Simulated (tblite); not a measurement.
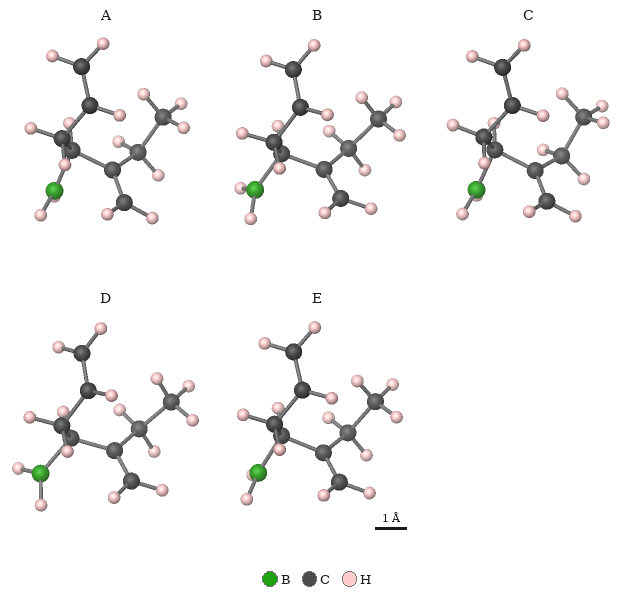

5 geometries from one relaxation of C$_{8}$H$_{15}$B, in shuffled order. A ball-and-stick model, seen at a tilt.

Level of theory: GFN2-xTB geometry optimisation, gas phase in tblite 0.8.0. 

Question: Order the frames from highest to lowest energy.

Answer: D, B, E, A, C. They are steps 0, 27, 36, 65, 116, at +8.81 kcal/mol, +3.67 kcal/mol, +2.34 kcal/mol, +0.51 kcal/mol relative to the last. The atom that moves furthest after the best rigid fit is an H atom (1.32 Å). By element the largest moves are H 1.32 Å, C 0.68 Å, B 0.50 Å. Near-neighbour distances that change, for instance: B–C 2.573 → 2.089 Å, B–C 1.607 → 1.571 Å, C–H 1.117 → 1.090 Å, C–C 1.556 → 1.532 Å. Bond angles that change, for instance: B–C–C 110.8° → 85.3°, B–C–H 105.1° → 116.8°, B–C–C 109.7° → 119.5°. Groups turn about C–C by about 40°, B–C by about 35°, C–C by about 30°. Over 116 geometry steps the energy falls by 8.81 kcal/mol. The run took 1.7 s on 1 thread of Arm Neoverse N1, with other jobs on the host.
